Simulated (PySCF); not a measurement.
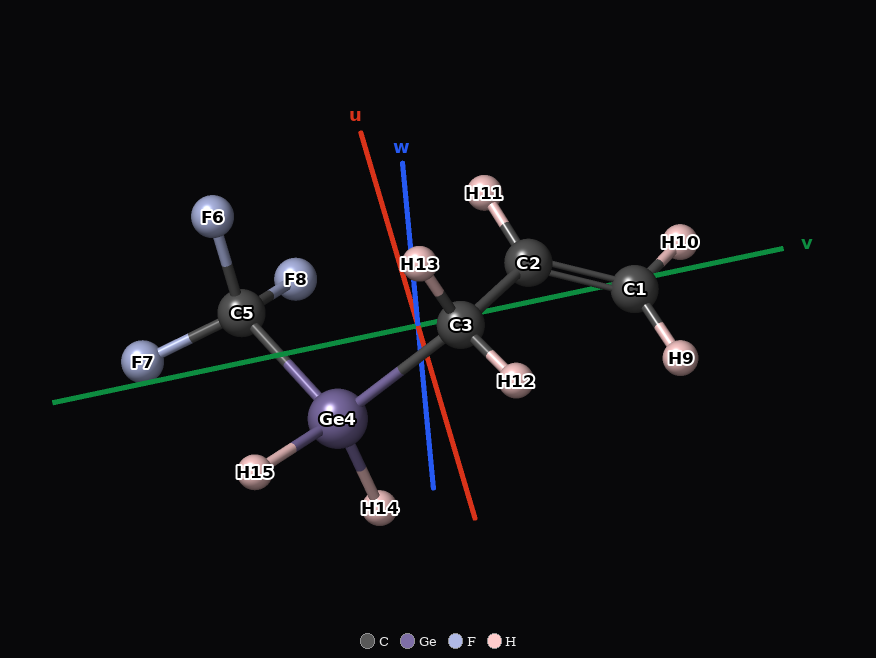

The lines u, v and w are the principal axes of the static dipole polarisability. The geometry was computed by an optimisation with GFN2-xTB. No frequency run is at hand to confirm it as a minimum. Computed with PBE0/def2-SVPD (PySCF 2.14.0).

Along which axis is the molecule most polarisable, and along which least?

Most along v (close to the long direction C1···F7), least along w.

Give the three principal values.

u 75.8, v 101.7, w 70.5 bohr³; mean 82.7, anisotropy 29.0 bohr³.

The geometry is semi-empirical. Around Ge such bond lengths and angles can be off by a tenth of an ångström or more and by several degrees, and values that hang on the shape move with them.

Time and hardware: the TDDFT PBE0/def2-SVPD run behind this (15 atoms in its input) took 90 s on one thread of Arm Neoverse N1, with a peak memory of 1 GiB. The host was shared, so the time is rough.
